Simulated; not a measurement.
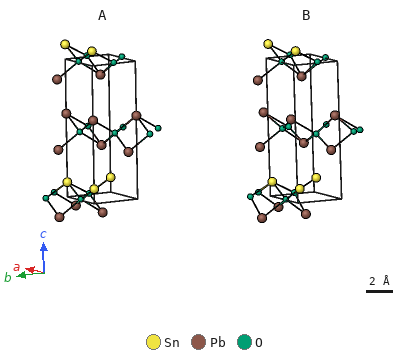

Two geometries of a crystal of SnPb₃O₄ (a generated structure, set up in P1) (coarse preliminary run), drawn at one scale. One is the start of a relaxation, the other its converged end. Style: ball-and-stick. Shown: the cell of the calculation, reduced to other axes, from a free direction. Lengths and directions refer to the drawn axes.

Theory: DFT PBE, scalar-relativistic, plane waves, PAW. Set-up: plane-wave cutoff 420 eV; k-point mesh 4 × 4 × 2; occupations gaussian; smearing width 0.1 eV; no spin polarisation; cell and atoms relaxed; force threshold 0.025 eV/Å; at most 60 steps.

### Which geometry has the lower energy?

Structure A is the relaxed one. After 5 accepted moves (6 points after the start) the energy has fallen by 114 meV per atom. The largest force component goes from 2.2 to 0.013 eV/Å. Pressure: 1.71 GPa at the start and 0.01 GPa at the end. At 1 point the geometry stayed and the basis and grid were re-selected for the new cell (energy shift of 0.2 meV per atom at most each time). The largest move relative to the cell is that of a Pb atom, 0.34 Å along [−1 −1 0]. Largest moves by element: Pb 0.34 Å, O 0.30 Å, Sn 0.19 Å. Cell: a 4.017 → 4.004 Å (−0.3 %), b 4.022 → 3.999 Å (−0.6 %), c 10.998 → 10.987 Å (−0.1 %), α 88.0° → 89.6°, β 89.5° → 89.9°, γ 88.6° → 90.0°. Volume −0.9 %. Near-neighbour distances that change, for instance: O–Pb 2.720 → 2.355 Å, O–Pb 2.594 → 2.326 Å, O–Pb 2.095 → 2.352 Å, O–Pb 2.521 → 2.354 Å. Among the angles between lasting bonds that change: Pb–O–Pb 91.7° → 105.5°, Pb–O–Pb 118.2° → 105.6°, Pb–O–Pb 127.8° → 116.7°. The space group stays P1 (No. 1). The run took 61 s on 1 thread of Intel(R) Xeon(R) 6975P-C (Granite Rapids), on a shared host, peak memory 0.51 GiB.

Limits of the set-up: layers or molecules are held without a dispersion correction, so their spacing is unreliable.
